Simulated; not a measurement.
## Geometry relaxation of AlH4ClO (part 2 of 2)

AlH4ClO; RKS r2SCAN-D4/6-31G*. The input holds or restrains some coordinates. It belongs to a series of runs on one base structure; here: pulled along the bonds that form and break, towards end A.

Geometry of the input (Å):
```
Al 0.0000  0.0000  0.0000
O  0.0000  0.0000  2.1300
H  -0.9095  -0.2814  2.4671
H  1.3510  0.0000  -0.7800
H  -1.3510  0.0000  -0.7800
Cl 0.1134  2.3983  0.7978
H  0.0597  1.2630  1.9417
```

```
  distance Al 0 - Cl 5 = 3.4269 Å
  distance H 6 - O 1 = 2.2022 Å
  distance Al 0 - O 1 = 1.7602 Å
  distance H 6 - Cl 5 = 1.3391 Å
754 factors; their error is unknown
mean field -21228.98967998 eV, -780.1509812133 hartree, gradient 1.2e-5 eV, S^2 0.000000; 1 other end points of the search recorded, 0 dependent functions left out
the calculation of the forces begins
reference -21228.98969306 eV, -780.1509816941 hartree; 21, 21 occupied and 40, 40 virtual orbitals, 754 factors
Total energy: -21229.01474979 eV, -780.1519025119 hartree
Atom 0 at    -0.073646    -0.246163     0.016605 Å, force    -0.025466     0.071005     0.627096 eV/Å
Atom 1 at    -0.073676    -0.260397     1.776765 Å, force    -0.038445     0.181482    -0.524781 eV/Å
Atom 2 at    -0.928701    -0.409793     2.208806 Å, force     0.102746     0.039834    -0.063058 eV/Å
Atom 3 at     1.353554    -0.170123    -0.657457 Å, force    -0.002290     0.003186     0.005953 eV/Å
Atom 4 at    -1.469280    -0.400309    -0.728019 Å, force     0.006693    -0.014373    -0.009874 eV/Å
Atom 5 at     0.144109     2.967853     1.185464 Å, force     0.136366    -0.916801     0.602671 eV/Å
Atom 6 at     0.311240     1.898833     1.974435 Å, force    -0.179605     0.635667    -0.638007 eV/Å
Dipole moment:    -0.257084    -0.327989     0.137213 e Å
```

Trajectory as extended XYZ (Å, eV, eV/Å), 9 frames, from step=1 to step=9
```
7
Properties=species:S:1:pos:R:3:forces:R:3 step=1 energy=-21228.83026
Al    0.0000    0.0000    0.0000    0.2538   1.9660   1.6294
O     0.0000    0.0000    2.1300   -1.1740   0.4008  -1.6215
H    -0.9095   -0.2814    2.4671    1.3922   0.7093  -0.4286
H     1.3510    0.0000   -0.7800    0.4080  -0.5569   0.1754
H    -1.3510    0.0000   -0.7800   -0.5082  -0.4790   0.2178
Cl    0.1134    2.3983    0.7978   -0.0316  -0.4668  -0.1508
H     0.0597    1.2630    1.9417   -0.3403  -1.5735   0.1783
7
Properties=species:S:1:pos:R:3:forces:R:3 step=2 energy=-21228.45954
Al   -0.0055   -0.1723    0.0321    0.0587   1.5778   1.8927
O    -0.0112   -0.1436    2.0454   -0.9347   0.4805  -1.8470
H    -0.9067   -0.2837    2.4659    1.0653   0.1151  -0.6793
H     1.3528   -0.0106   -0.7745    0.1045  -0.5071   0.3889
H    -1.3559   -0.0093   -0.7747   -0.2494  -0.4558   0.2694
Cl    0.1214    2.5681    0.8931   -0.0896  -1.3834   0.9361
H     0.0687    1.4312    1.8893    0.0452   0.1730  -0.9608
7
Properties=species:S:1:pos:R:3:forces:R:3 step=3 energy=-21228.52891
Al   -0.0147   -0.3096    0.0705   -0.0252   1.4166   1.4289
O    -0.0267   -0.2992    1.9605   -0.9066   0.2906  -1.4451
H    -0.8969   -0.2882    2.4517    1.0913  -0.2040  -0.9575
H     1.3492   -0.0188   -0.7640   -0.2031  -0.5941   0.6045
H    -1.3561   -0.0169   -0.7688   -0.0131  -0.5150   0.3613
Cl    0.1261    2.6888    0.9628   -0.0905  -1.2464   1.0766
H     0.0828    1.6238    1.8641    0.1473   0.8522  -1.0687
7
Properties=species:S:1:pos:R:3:forces:R:3 step=4 energy=-21228.76620
Al   -0.0385   -0.3961    0.0804    0.0864   1.2895   0.2052
O    -0.0422   -0.3950    1.8422   -0.4664   0.1508  -0.1979
H    -0.8658   -0.3242    2.3742    0.5827  -0.2570  -0.6384
H     1.3364   -0.0818   -0.7090   -0.1426  -0.5525   0.4288
H    -1.3701   -0.0736   -0.7459   -0.1147  -0.4623   0.2002
Cl    0.1293    2.8370    1.0453   -0.0461  -0.6154   0.5388
H     0.1146    1.8137    1.8894    0.1007   0.4470  -0.5368
7
Properties=species:S:1:pos:R:3:forces:R:3 step=5 energy=-21228.92809
Al   -0.0505   -0.2133    0.0468   -0.0566  -0.1869   0.4040
O    -0.0415   -0.3776    1.8067   -0.4010   0.4917  -0.3694
H    -0.8712   -0.4248    2.3272    0.5189  -0.0013  -0.5251
H     1.4026   -0.2312   -0.6461   -0.3545   0.0323   0.2194
H    -1.4659   -0.2017   -0.7287    0.2861   0.0151   0.1741
Cl    0.1168    3.0044    1.1520    0.0413  -1.3480   0.6251
H     0.1733    1.8241    1.8187   -0.0342   0.9971  -0.5281
7
Properties=species:S:1:pos:R:3:forces:R:3 step=6 energy=-21229.00486
Al   -0.0713   -0.2678    0.0203    0.0605   0.1807   0.6028
O    -0.0398   -0.2961    1.7804   -0.0858   0.2143  -0.5882
H    -0.9073   -0.3593    2.2058    0.0322  -0.0133   0.0381
H     1.3684   -0.2091   -0.6268   -0.0109  -0.0403  -0.0579
H    -1.4737   -0.3112   -0.7295    0.0313  -0.0651   0.0215
Cl    0.0588    2.9524    1.1905    0.2387  -0.9509   0.5815
H     0.3285    1.8711    1.9358   -0.2660   0.6747  -0.5978
7
Properties=species:S:1:pos:R:3:forces:R:3 step=7 energy=-21229.00766 accepted=F
Al   -0.0540   -0.2480    0.0009   -0.2573   0.0065   0.7787
O    -0.0922   -0.2618    1.7600    0.2635   0.2704  -0.5249
H    -0.9576   -0.3422    2.1828   -0.0234  -0.0318  -0.0616
H     1.3641   -0.1591   -0.6805    0.0514   0.0077  -0.0022
H    -1.4683   -0.4461   -0.6905    0.0139   0.0104  -0.1402
Cl    0.1220    2.9527    1.2161    0.1940  -0.8635   0.5640
H     0.3495    1.8844    1.9878   -0.2422   0.6002  -0.6138
7
Properties=species:S:1:pos:R:3:forces:R:3 step=8 energy=-21229.01115
Al   -0.0684   -0.2501    0.0110   -0.0317   0.0614   0.6183
O    -0.0591   -0.2735    1.7711   -0.0491   0.2369  -0.4989
H    -0.9159   -0.3737    2.2135    0.0955  -0.0063  -0.0816
H     1.3616   -0.1948   -0.6632   -0.0299  -0.0008   0.0076
H    -1.4723   -0.3796   -0.7282    0.0421  -0.0067   0.0014
Cl    0.1262    2.9614    1.1908    0.1376  -0.9594   0.6390
H     0.2915    1.8901    1.9817   -0.1646   0.6749  -0.6857
7
Properties=species:S:1:pos:R:3:forces:R:3 step=9 energy=-21229.01474
Al   -0.0736   -0.2462    0.0166   -0.0255   0.0710   0.6271
O    -0.0737   -0.2604    1.7768   -0.0384   0.1815  -0.5248
H    -0.9287   -0.4098    2.2088    0.1027   0.0398  -0.0631
H     1.3536   -0.1701   -0.6575   -0.0023   0.0032   0.0060
H    -1.4693   -0.4003   -0.7280    0.0067  -0.0144  -0.0099
Cl    0.1441    2.9679    1.1855    0.1364  -0.9168   0.6027
H     0.3112    1.8988    1.9744   -0.1796   0.6357  -0.6380
```

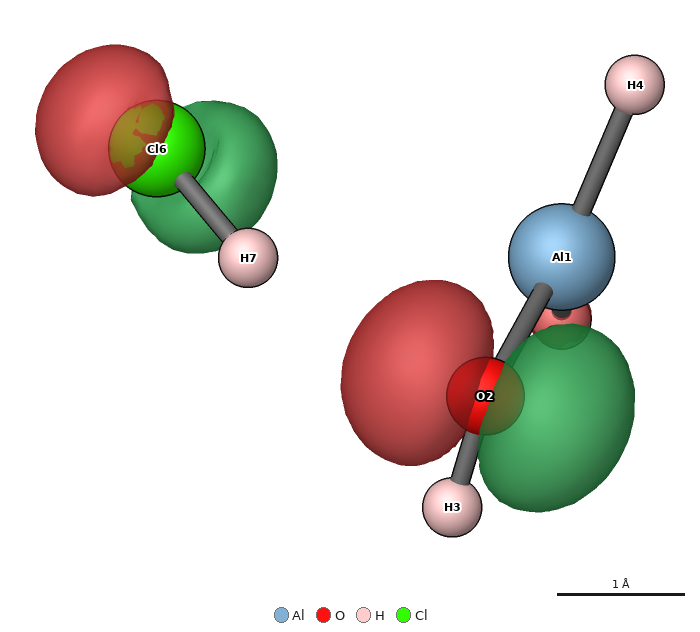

Fig. 1: The HOMO−1 at ±0.2 Å⁻³ᐟ² (green and red are the two phases), seen at a tilt. Its energy is −7.86 eV.

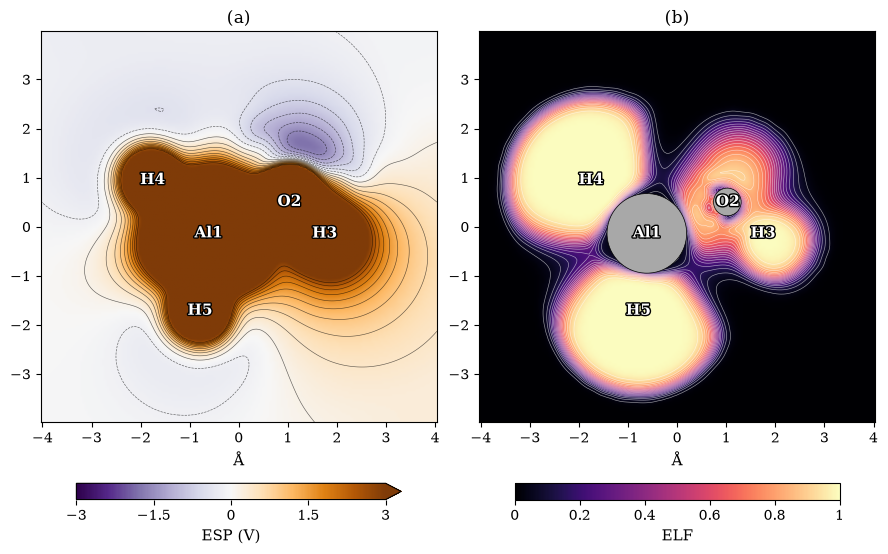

Fig. 2: (a) molecular electrostatic potential; (b) electron localisation function on the plane of atoms O2, Al1 and H4. Grey discs, where drawn, cover atomic cores. Al–O (1.76 Å): the ELF peaks at about 0.90 in the valence shell of O, 0.7 Å from its nucleus, and is about 0.45 at the midpoint. O–H (0.97 Å): the ELF climbs to about 1 towards the hydrogen, as it does in any bond to H; a covalent bond by its length. Al–H (1.58 Å): the ELF climbs to about 1 towards the hydrogen.

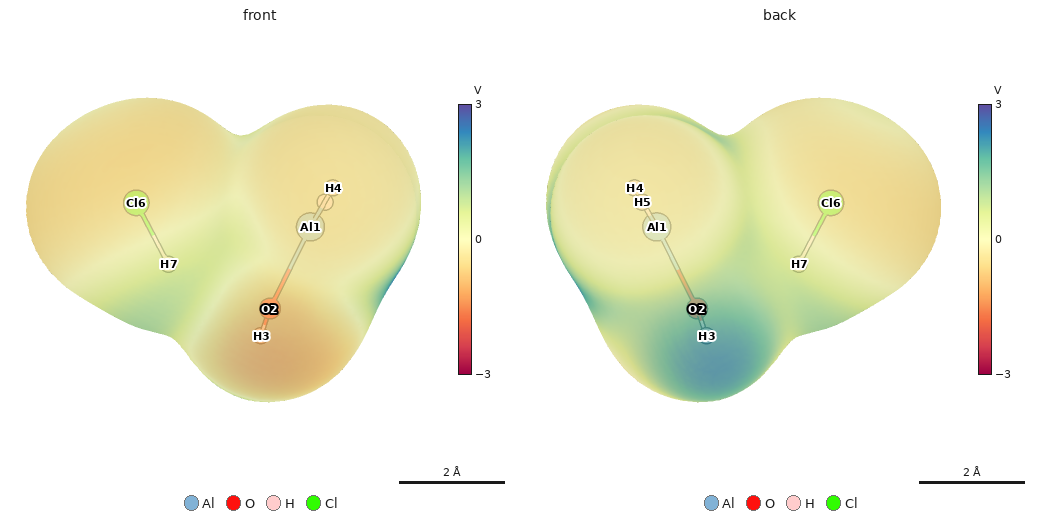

Fig. 3: The electrostatic potential painted on the density surface at 0.001 e/bohr³, seen at a tilt and from behind; red is negative and blue positive. A positive charge is drawn to the negative regions and a negative charge to the positive ones.

The r2SCAN-D4/6-31G* relaxation behind this (7 atoms in its input) took 36 s on one thread of Arm Neoverse V1, with a peak memory of 0.14 GiB. Command: `dft run input.yaml --threads 1 --pin off --max-ram 2048MiB --backend cpu --events-out ev --progress --plain --runs-dir out`. The host was shared, so the time is rough. The program was a development build.
